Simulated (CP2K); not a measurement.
# H3NO (hydroxylamine) at PM3

Aim: the vertical singlet–triplet gap of H3NO (hydroxylamine) at PM3, from 2 runs. 

The results are computed with CP2K 2026.2.

3 further runs of the same task are left out: 3 set aside as unsound or not needed.

## (1) The structure to begin with

H3NO has 5 atoms, charge 0, and is taken as a singlet. As SMILES, `NO`. Geometry: relaxed at PBE0-D4/def2-TZVP. This is one conformer, not always the lowest.

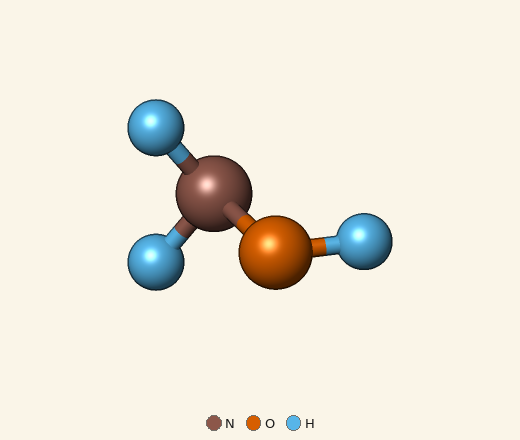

The structure, seen from a chosen angle (nitrogen brown, oxygen orange, hydrogen blue).

## (2) The energy at PM3

The input, molecule.xyz:

```xyz
5

N     -0.165120    -0.361290    -0.321170
O      0.364460     0.666040     0.508060
H     -0.162690    -1.190020     0.266770
H     -1.141650    -0.109840    -0.446210
H      1.105010     0.995100    -0.007440
```

The input, molecule.inp:

```
&GLOBAL
    PROJECT molecule
    RUN_TYPE ENERGY
    PRINT_LEVEL MEDIUM
&END
&FORCE_EVAL
    METHOD QS
    &DFT
        CHARGE 0
        MULTIPLICITY 1
        &QS
            METHOD PM3
            EPS_DEFAULT 1.0E-10
            &SE
                &COULOMB
                    CUTOFF [angstrom] 50
                    RC_RANGE [angstrom] 0
                &END
                &EXCHANGE
                    CUTOFF [angstrom] 50
                    RC_RANGE [angstrom] 0
                &END
            &END
        &END
        &POISSON
            PERIODIC NONE
            POISSON_SOLVER ANALYTIC
        &END
        &SCF
            SCF_GUESS ATOMIC
            EPS_SCF 1.0E-06
            MAX_SCF 150
            ADDED_MOS 4
            &DIAGONALIZATION
                ALGORITHM STANDARD
            &END
            &MIXING
                METHOD DIRECT_P_MIXING
                ALPHA 0.4
            &END
        &END
        &PRINT
            &MOMENTS
                PERIODIC F
                REFERENCE COM
                MAX_MOMENT 1
            &END
            &MO ON
                ENERGIES T
                OCCUPATION_NUMBERS T
                NDIGITS 6
                &EACH
                    QS_SCF 0
                &END
                ADD_LAST NUMERIC
            &END
            &HIRSHFELD OFF
            &END
        &END
    &END
    &SUBSYS
        &CELL
            ABC [angstrom] 18.2 18.2 17
            PERIODIC NONE
        &END
        &TOPOLOGY
            COORD_FILE_NAME molecule.xyz
            COORD_FILE_FORMAT XYZ
            &CENTER_COORDINATES
            &END
        &END
    &END
&END
```

The run is started by

```
OMP_NUM_THREADS=1 cp2k.psmp -i molecule.inp -o molecule.out
```

The program printed:

```text
CP2K| version string:                                       CP2K version 2026.2
[...]
 GLOBAL| Method name                                                        CP2K
[...]
 GLOBAL| Run type                                                         ENERGY
[...]
                             - Atoms:                                          5
[...]
                             - Spherical basis functions:                     11
[...]
 Number of electrons:                                                         14
[...]
     1 P_Mix/Diag. 0.40E+00    0.0     0.90500839       -15.2301127847 -1.52E+01
[...]
    16 DIIS/Diag.  0.27E-06    0.0     0.00000070       -18.4107932787 -3.57E-12
  *** SCF run converged in    16 steps ***
  Core-core repulsion energy [eV]:                            560.09276654126302
  Core Hamiltonian energy [eV]:                              -807.76839559970836
  Two-electron integral energy [eV]:                         -506.61506790246119
  Electronic energy [eV]:                                   -1061.07592955093901
  Total energy [eV]:                                         -500.98316300967599
  Atomic reference energy [eV]:                               500.43688001079693
  Heat of formation [kcal/mol]:                               -12.59758622350919
[...]
 SE_DIPOLE| Moment [Debye]          0.19336490       0.27466444       0.14651740
 SE_DIPOLE| Derivative [a.u.]       0.00000000       0.00000000       0.00000000
 ENERGY| Total FORCE_EVAL ( QS ) energy [hartree]            -18.410793278672941
[...]
```

Run time: 0.22 s. Hardware: 1 thread of Arm Neoverse V2, shared host.

## (3) The triplet, same level

molecule.xyz is that of step 2.

The input, run.inp:

```
&GLOBAL
    PROJECT run
    RUN_TYPE ENERGY
    PRINT_LEVEL MEDIUM
&END GLOBAL
&FORCE_EVAL
    METHOD QUICKSTEP
    &DFT
        MULTIPLICITY 3
        LSD T
        # Quickstep
        &QS
            METHOD PM3
            EPS_DEFAULT 1.0E-10
            &SE
                &COULOMB
                    CUTOFF [angstrom] 50
                    RC_RANGE [angstrom] 0
                &END COULOMB
                &EXCHANGE
                    CUTOFF [angstrom] 50
                    RC_RANGE [angstrom] 0
                &END EXCHANGE
            &END SE
        &END QS
        # no periodic images
        &POISSON
            PERIODIC NONE
            POISSON_SOLVER ANALYTIC
        &END POISSON
        # SCF settings
        &SCF
            SCF_GUESS ATOMIC
            EPS_SCF 1.0E-06
            MAX_SCF 150
            ADDED_MOS 4
            &DIAGONALIZATION
                ALGORITHM STANDARD
            &END DIAGONALIZATION
            &MIXING
                METHOD DIRECT_P_MIXING
                ALPHA 0.4
            &END MIXING
        &END SCF
        # extra output
        &PRINT
            &MOMENTS
                PERIODIC F
                REFERENCE COM
                MAX_MOMENT 1
            &END MOMENTS
            &MO ON
                ENERGIES T
                OCCUPATION_NUMBERS T
                NDIGITS 6
                &EACH
                    QS_SCF 0
                &END EACH
                ADD_LAST NUMERIC
            &END MO
            &HIRSHFELD OFF
            &END HIRSHFELD
        &END PRINT
    &END DFT
    &SUBSYS
        # vacuum box
        &CELL
            ABC 18.2 18.2 17
            PERIODIC NONE
        &END CELL
        &TOPOLOGY
            COORD_FILE_NAME molecule.xyz
            COORD_FILE_FORMAT XYZ
            &CENTER_COORDINATES
            &END CENTER_COORDINATES
        &END TOPOLOGY
    &END SUBSYS
&END FORCE_EVAL
```

The run is started by

```
OMP_NUM_THREADS=1 cp2k.psmp run.inp > run.out
```

The program printed:

```text
CP2K| version string:                                       CP2K version 2026.2
[...]
 GLOBAL| Method name                                                        CP2K
[...]
 GLOBAL| Run type                                                         ENERGY
[...]
 *** WARNING in qs_environment.F:2210 :: More added MOs requested than     ***
 *** available. The full set of unoccupied MOs will be used. Use           ***
 *** 'ADDED_MOS -1' to always use all available MOs and to get rid of this ***
[...]
                             - Atoms:                                          5
[...]
                             - Spherical basis functions:                     11
[...]
 Number of electrons:                                                          8
[...]
     1 P_Mix/Diag. 0.40E+00    0.0     0.44534617       -15.2301127847 -1.52E+01
[...]
    22 DIIS/Diag.  0.35E-06    0.0     0.00000049       -18.2621565913 -1.12E-11
  *** SCF run converged in    22 steps ***
  Core-core repulsion energy [eV]:                            560.09276654126302
  Core Hamiltonian energy [eV]:                              -801.74868695306441
  Two-electron integral energy [eV]:                         -510.56526528319131
  Electronic energy [eV]:                                   -1057.03131959466009
  Total energy [eV]:                                         -496.93855305339719
  Atomic reference energy [eV]:                               500.43688001079693
  Heat of formation [kcal/mol]:                                80.67334252447255
[...]
 SE_DIPOLE| Moment [Debye]          0.24475269       1.61761256       2.11120459
 SE_DIPOLE| Derivative [a.u.]       0.00000000       0.00000000       0.00000000
 ENERGY| Total FORCE_EVAL ( QS ) energy [hartree]            -18.262156591263000
[...]
```

It took 0.24 s on 1 thread of Arm Neoverse V2, shared host.

## (4) Outcome

At PM3:

| quantity | value |
| --- | --- |
| singlet: total energy | -18.41079 Eh |
| singlet: dipole moment | 0.37 D |
| singlet: HOMO energy | -10.13 eV |
| singlet: LUMO energy | 2.76 eV |
| singlet: HOMO–LUMO gap | 12.89 eV |
| singlet: heat of formation | -12.6 kcal/mol |
| triplet: total energy | -18.26216 Eh |
| triplet: dipole moment | 2.67 D |
| triplet: HOMO energy (highest over α and β) | -6.03 eV |
| triplet: LUMO energy (lowest over α and β) | -1.22 eV |
| triplet: heat of formation | 80.7 kcal/mol |
| vertical energy of the triplet above the singlet | 4.045 eV |

In words: At this shape the triplet lies 4.04 eV (93 kcal/mol) above the singlet.
